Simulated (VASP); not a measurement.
# Gap, carriers and strain in BiP, part 3 of 3

The runs below take BiP at its given cell and follow the band edges through several levels. The cell is generated by rule, not measured, and may not be a known phase.

VASP 6.6.1, plane waves and PAW; the level of theory is named at each step.

So far, least gap on mesh and path (eV): step 4 (bands with spin-orbit coupling) 0.0450.

The structure was built from a prototype and need not be the compound's stable phase.

### Step 6. Bands with HSE06

This step: HSE06; plane waves and PAW (Bi_d, P); invented cell (VASP 6.6.1).

A quarter of screened exact exchange corrects much of the semilocal gap error; its cost forces a coarser mesh.

INCAR reads:

```
SYSTEM = BiP
PREC = Accurate
ENCUT = 400
EDIFF = 1E-06
NELM = 100
ISMEAR = 0
SIGMA = 0.02
LREAL = .FALSE.
ALGO = Normal
LHFCALC = .TRUE.
AEXX = 0.25
GGA = PE
HFSCREEN = 0.2
LASPH = .TRUE.
NBANDS = 16
PRECFOCK = Fast
LORBIT = 11
LWAVE = .FALSE.
LCHARG = .FALSE.
KPAR = 4
ISIF = 2
```

POSCAR reads:

```
BiP
1.0
    0.0000000000      2.9300000000      2.9300000000
    2.9300000000      0.0000000000      2.9300000000
    2.9300000000      2.9300000000      0.0000000000
Bi P
1 1
Direct
    0.0000000000      0.0000000000      0.0000000000
    0.5000000000      0.5000000000      0.5000000000
```

KPOINTS reads:

```
Automatic mesh
0
Gamma
4 4 4
0 0 0
```

KPOINTS_OPT reads:

```
Line mode
8
Line-mode
Reciprocal
  0.00000000   0.00000000   0.00000000 GAMMA
  0.50000000   0.00000000   0.50000000 X

  0.50000000   0.00000000   0.50000000 X
  0.50000000   0.25000000   0.75000000 W

  0.50000000   0.25000000   0.75000000 W
  0.37500000   0.37500000   0.75000000 K

  0.37500000   0.37500000   0.75000000 K
  0.00000000   0.00000000   0.00000000 GAMMA

  0.00000000   0.00000000   0.00000000 GAMMA
  0.50000000   0.50000000   0.50000000 L

  0.50000000   0.50000000   0.50000000 L
  0.62500000   0.25000000   0.62500000 U

  0.62500000   0.25000000   0.62500000 U
  0.50000000   0.25000000   0.75000000 W

  0.50000000   0.25000000   0.75000000 W
  0.50000000   0.50000000   0.50000000 L

  0.50000000   0.50000000   0.50000000 L
  0.37500000   0.37500000   0.75000000 K

  0.62500000   0.25000000   0.62500000 U
  0.50000000   0.00000000   0.50000000 X
```

Potentials, in the order of the species: Bi_d and P (LDA family, release 64).

The run starts from files that an earlier step left in the folder.

Started as:

```console
$ mpirun -np 4 vasp_std
```

What it wrote:

```text
[banner, memory and clock lines left out]
running    4 mpi-ranks, on    1 nodes
 distrk:  each k-point on    1 cores,    4 groups
 distr:  one band on    1 cores,    1 groups

 POSCAR found type information on POSCAR BiP
 POSCAR found :  2 types and       2 ions
 [... a notice as in an earlier step ...]

 LDA part: xc-table for (Slater+PW92), standard interpolation
 found WAVECAR, reading the header
 POSCAR, INCAR and KPOINTS ok, starting setup
 FFT: planning ... GRIDC
 FFT: planning ... GRID_SOFT
 FFT: planning ... GRID
 reading WAVECAR
 the WAVECAR file was read successfully
 initial charge from wavefunction
 entering main loop
       N       E                     dE             d eps       ncg     rms          rms(c)
DAV:   1    -0.106731869710E+02   -0.10673E+02   -0.37949E-01   312   0.595E+00    0.134E+00
DAV:   2    -0.106844035774E+02   -0.11217E-01   -0.51256E-02   296   0.936E-01    0.859E-01
DAV:   3    -0.106890546595E+02   -0.46511E-02   -0.35660E-03   344   0.268E-01    0.501E-01
DAV:   4    -0.106885281124E+02    0.52655E-03   -0.96921E-04   336   0.179E-01    0.277E-01
DAV:   5    -0.106884820447E+02    0.46068E-04   -0.35458E-04   336   0.111E-01    0.166E-01
DAV:   6    -0.106884631389E+02    0.18906E-04   -0.28404E-05   344   0.557E-02    0.101E-01
DAV:   7    -0.106884512153E+02    0.11924E-04   -0.95010E-06   336   0.310E-02    0.524E-02
DAV:   8    -0.106884482811E+02    0.29342E-05   -0.37263E-06   320   0.144E-02    0.248E-02
DAV:   9    -0.106884476102E+02    0.67089E-06   -0.58364E-07   200   0.619E-03
   1 F= -.10688448E+02 E0= -.10688448E+02  d E =-.792300E-11
 Start KPOINTS_OPT (optional k-point list driver)
k-point batch [1-8\80]
       N       E                     dE             ncg
DAV:   1    -0.430376281785E+02   -0.26269E+04      256
DAV:   2    -0.131998290125E+04   -0.12769E+04      264
DAV:   3    -0.141058110441E+04   -0.90598E+02      344
DAV:   4    -0.141338516162E+04   -0.28041E+01      336
DAV:   5    -0.141346610602E+04   -0.80944E-01      384
DAV:   6    -0.141346932876E+04   -0.32227E-02      400
DAV:   7    -0.141346936685E+04   -0.38092E-04      360
DAV:   8    -0.141346936720E+04   -0.34697E-06      272
[...]
k-point batch [73-80\80]
       N       E                     dE             ncg
DAV:   1    -0.128590578398E+03   -0.49838E+04      256
DAV:   2    -0.139753219147E+04   -0.12689E+04      264
DAV:   3    -0.148560538459E+04   -0.88073E+02      376
DAV:   4    -0.148792325593E+04   -0.23179E+01      328
DAV:   5    -0.148799714965E+04   -0.73894E-01      368
DAV:   6    -0.148800142155E+04   -0.42719E-02      416
DAV:   7    -0.148800147019E+04   -0.48638E-04      360
DAV:   8    -0.148800147067E+04   -0.47890E-06      296
```

Wall time 2 min (4 MPI ranks of Intel Xeon 6975P-C (Granite Rapids), shared host); peak memory 0.98 GiB; 7.8 min of CPU time.

Parts of OUTCAR (step 6):

```text
   k-points           NKPTS =      8   k-points in BZ     NKDIM =     64   number of bands    NBANDS=     16

   NELECT =      20.0000    total number of electrons

  exchange ACFDT corr.  =         0.00000000  see jH, gK, PRB 81, 115126

 E-fermi :   7.2027

 k-point     1 :       0.0000    0.0000    0.0000
  band No.  band energies     occupation
    ...
      6      -8.2648      2.00000
      7       0.8643      2.00000
      8       5.0630      2.00000
      9       5.0630      2.00000
     10       5.0630      2.00000
     11      11.5960      0.00000
     12      11.5960      0.00000
     13      11.5960      0.00000
     14      13.1479      0.00000
     15      13.1479      0.00000
    ...

  Total       -0.7948747     -0.7948747     -0.7948747     -0.0000000      0.0000000     -0.0000000
  in kB      -25.3149094    -25.3149094    -25.3149094     -0.0000000      0.0000000     -0.0000000
  external PRESSURE =     -25.3149094 kB  Pullay stress =       0.0000000 kB

 POSITION                                       TOTAL-FORCE (eV/Angst)
 -----------------------------------------------------------------------------------
      0.00000      0.00000      0.00000         0.000000      0.000000      0.000000
      2.93000      2.93000      2.93000         0.000000     -0.000000      0.000000
 -----------------------------------------------------------------------------------
    total drift:                                0.000009      0.000009      0.000011

  FREE ENERGIE OF THE ION-ELECTRON SYSTEM (eV)
  ---------------------------------------------------
  free  energy   TOTEN  =       -10.6884476102 eV

  energy  without entropy=      -10.6884476102  energy(sigma->0) =      -10.68844761

[... 7 parts as in an earlier step ...]

[... 9 further parts left out ...]
```

The k-mesh is coarse for exact exchange; levels may shift by about 0.1 eV on a finer one.

This step gave:

| Item | Value |
| --- | --- |
| SCF cycles | 9 |
| free energy (TOTEN) | -10.69 eV |
| Fermi energy | 7.203 eV |
| pressure | -2.531 GPa |
| least gap on mesh and path | 0.1794 eV |
| least direct gap on mesh and path | 0.1794 eV |
| valence top at k | 0.5, 0.5, 0.5 |
| conduction bottom at k | 0.5, 0.5, 0.5 |
| least direct gap at k | 0.5, 0.5, 0.5 |

The electronic bands at the labelled points (eV, zero at the valence-band top; v1 is the highest filled band, c1 the lowest empty one):

| point | v4 | v3 | v2 | v1 | c1 | c2 | c3 | c4 |
| --- | --- | --- | --- | --- | --- | --- | --- | --- |
| Γ | -6.25 | -2.05 | -2.05 | -2.05 | 4.48 | 4.48 | 4.48 | 6.03 |
| X | -9.36 | -6.74 | -4.24 | -4.24 | 2.90 | 6.32 | 6.32 | 7.69 |
| W | -10.93 | -5.73 | -5.73 | -0.42 | 1.03 | 5.64 | 5.64 | 7.89 |
| K | -10.77 | -6.20 | -3.54 | -3.21 | 3.89 | 3.97 | 5.51 | 6.71 |
| Γ | -6.25 | -2.05 | -2.05 | -2.05 | 4.48 | 4.48 | 4.48 | 6.03 |
| L | -11.79 | -1.15 | -1.15 | 0.00 | 0.18 | 0.18 | 0.18 | 9.57 |
| U | -10.77 | -6.20 | -3.54 | -3.21 | 3.89 | 3.97 | 5.51 | 6.71 |
| W | -10.93 | -5.73 | -5.73 | -0.42 | 1.03 | 5.64 | 5.64 | 7.89 |
| L | -11.79 | -1.15 | -1.15 | 0.00 | 0.18 | 0.18 | 0.18 | 9.57 |
| K | -10.77 | -6.20 | -3.54 | -3.21 | 3.89 | 3.97 | 5.51 | 6.71 |
| jump to U | -10.77 | -6.20 | -3.54 | -3.21 | 3.89 | 3.97 | 5.51 | 6.71 |
| X | -9.36 | -6.74 | -4.24 | -4.24 | 2.90 | 6.32 | 6.32 | 7.69 |

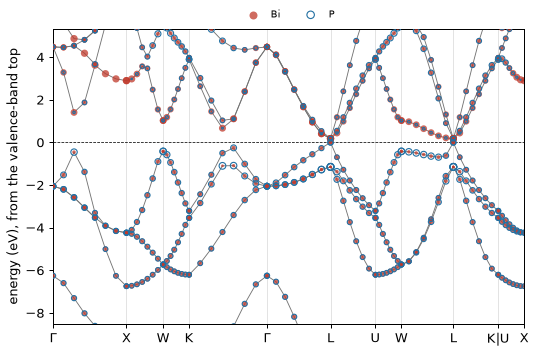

Electronic bands along the path; dots are coloured as in the legend, and their area grows with the weight.

### Step 7. Outcome

```yaml
gap_lda: none
gap_with_spin_orbit_coupling: 0.0450 eV
gap_hse06_without_spin_orbit_coupling: 0.179 eV
```

At this level the bands overlap or touch. HSE06, on a coarser mesh, gives 0.18 eV, a gap that the semilocal functional misses. Masses were not obtained, since there is no gap at this level. The strain response was not obtained, since there is no gap at this level.

[Lines on the potential files, build, host, timing and source positions are cut from VASP's logs without a mark.]

[Logs are printed without paths, hosts, clocks, repeated set-up lines and the standing remarks that a program may print on its own settings, such as how far it seeks lower states.]

[Hosts, paths, dates, database ids (printed as entryN), source tags and the programs' standing remarks are cut or masked in the printed files.]

[In band tables of VASP the shares of atoms and orbitals are scaled to a sum of 1 inside the atoms' spheres.]
